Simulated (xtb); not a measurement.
**N2H3 (SMILES [NH]N) at GFN2-xTB**

Wanted: a structure relaxation of N2H3. 

The calculation is run with xtb 6.7.1.

5 further runs of the same task are left out: 5 set aside as unsound or not needed.

### 1 The molecule

N2H3 has 5 atoms, charge 0, and is taken as a doublet. As SMILES, `[NH]N`. The shape is that of a PBE0-D4/def2-TZVP optimisation. This is one conformer, not always the lowest. The run starts from this shape.

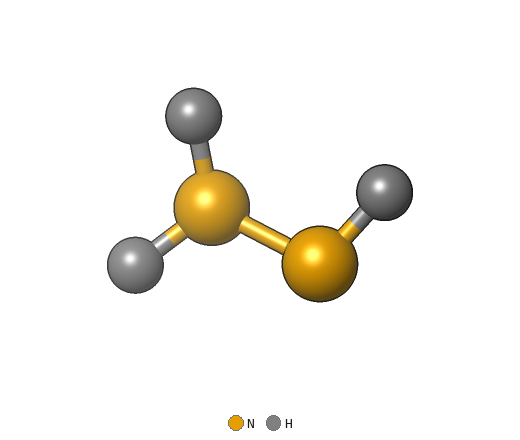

The structure, seen from a chosen angle (nitrogen amber, hydrogen grey).

### 2 A structure relaxation at GFN2-xTB

Contents of input.inp:

```
$chrg 0
$spin 1
$end
```

Contents of mol.xyz:

```xyz
5
hydrazinyl radical
N     -0.187600    -0.818050     0.454040
N     -0.128660     0.235610    -0.368450
H      0.759840    -0.951450     0.811270
H     -1.030950     0.592300    -0.640030
H      0.587360     0.941580    -0.256830
```

Run with:

```console
$ xtb mol.xyz --opt vtight -I input.inp --gfn 2 --parallel 1 > mol.out 2> xtb.err
```

What it wrote:

```text
* xtb version 6.7.1
[...]
          :  # basis functions                  11          :
[...]
          :  # electrons                        13          :
[...]
          :  Hamiltonian                  GFN2-xTB          :
[...]
          :  net charge                          0          :
          :  unpaired electrons                  1          :
[...]
   *** convergence criteria satisfied after 9 iterations ***
[...]
   *** GEOMETRY OPTIMIZATION CONVERGED AFTER 6 ITERATIONS ***
[...]
   *** convergence criteria satisfied after 3 iterations ***
[...]
         ::                     SUMMARY                     ::
         :::::::::::::::::::::::::::::::::::::::::::::::::::::
         :: total energy              -7.259805621110 Eh    ::
         :: gradient norm              0.000055628241 Eh/a0 ::
         :: HOMO-LUMO gap              8.546708705290 eV    ::
         ::.................................................::
         :: SCC energy                -7.326488914187 Eh    ::
         :: -> isotropic ES            0.015985304817 Eh    ::
         :: -> anisotropic ES          0.000984291897 Eh    ::
         :: -> anisotropic XC          0.011430009624 Eh    ::
         :: -> dispersion             -0.000918193422 Eh    ::
         :: repulsion energy           0.066683293077 Eh    ::
         :: add. restraining           0.000000000000 Eh    ::
         :: total charge               0.000000000000 e     ::
         :::::::::::::::::::::::::::::::::::::::::::::::::::::
[...]
         7        1.0000           -0.3037992              -8.2668 (HOMO)
         8                          0.0102866               0.2799 (LUMO)
[...]
     #   Z          covCN         q      C6AA      α(0)
     1   7 N        1.840    -0.317    29.068     7.990
     2   7 N        2.700    -0.124    23.694     7.229
     3   1 H        0.860     0.122     1.608     1.986
     4   1 H        0.860     0.172     1.258     1.757
     5   1 H        0.860     0.146     1.425     1.870
[...]
     #   Z sym  total        # sym  WBO       # sym  WBO       # sym  WBO
 ---------------------------------------------------------------------------
     1   7 N    2.462 --     2 N    1.459     3 H    0.970
     2   7 N    3.358 --     1 N    1.459     4 H    0.952     5 H    0.948
     3   1 H    0.985 --     1 N    0.970
     4   1 H    0.970 --     2 N    0.952
     5   1 H    0.978 --     2 N    0.948
 ---------------------------------------------------------------------------
[...]
molecular dipole:
                 x           y           z       tot (Debye)
 q only:        0.132       0.651      -0.274
   full:        0.425       1.020      -0.235       2.871
molecular quadrupole (traceless):
[...]
          | TOTAL ENERGY               -7.259805621110 Eh   |
          | GRADIENT NORM               0.000055628241 Eh/α |
          | HOMO-LUMO GAP               8.546708705290 eV   |
           -------------------------------------------------
[...]
```

Standard error:

```text
normal termination of xtb
```

It took 0.029 s on 1 thread of Intel Xeon 6975P-C (Granite Rapids), shared host.

Step by step:

| step | energy from the first frame kept (eV) |
| --- | --- |
| 0 | 0.0000 |
| 1 | -0.0112 |
| 2 | -0.0137 |
| 3 | -0.0139 |
| 4 | -0.0140 |
| 5 | -0.0140 |

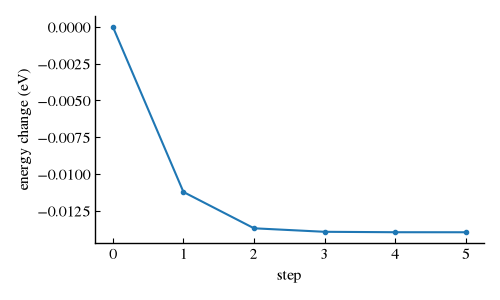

Energy along the run.

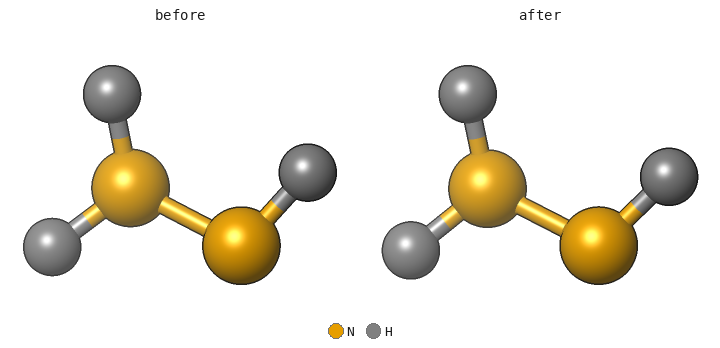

Before and after, at one scale.

After the run. Bond lengths: N1–N2 1.335 Å, N1–H3 1.020 Å, N2–H4 1.011 Å, N2–H5 1.017 Å. Angles: N1–N2–H4 112.7°, N1–N2–H5 121.8°, N2–N1–H3 109.8°, H4–N2–H5 116.1°.

### 3 Summary of results

At GFN2-xTB:

```
                      quantity         value
       total energy at the end   -7.25981 Eh
                 dipole moment        2.87 D
   HOMO energy (partly filled)      -8.27 eV
                   LUMO energy       0.28 eV
             dispersion energy  -2.41 kJ/mol
mean polarisability (D4 model)    20.8 bohr³
```

At the final geometry: Bond lengths: N1–N2 1.335 Å, N1–H3 1.020 Å, N2–H4 1.011 Å, N2–H5 1.017 Å. Angles: N1–N2–H4 112.7°, N1–N2–H5 121.8°, N2–N1–H3 109.8°, H4–N2–H5 116.1°. The optimisation took 6 steps and changed the energy by -0.014 eV.
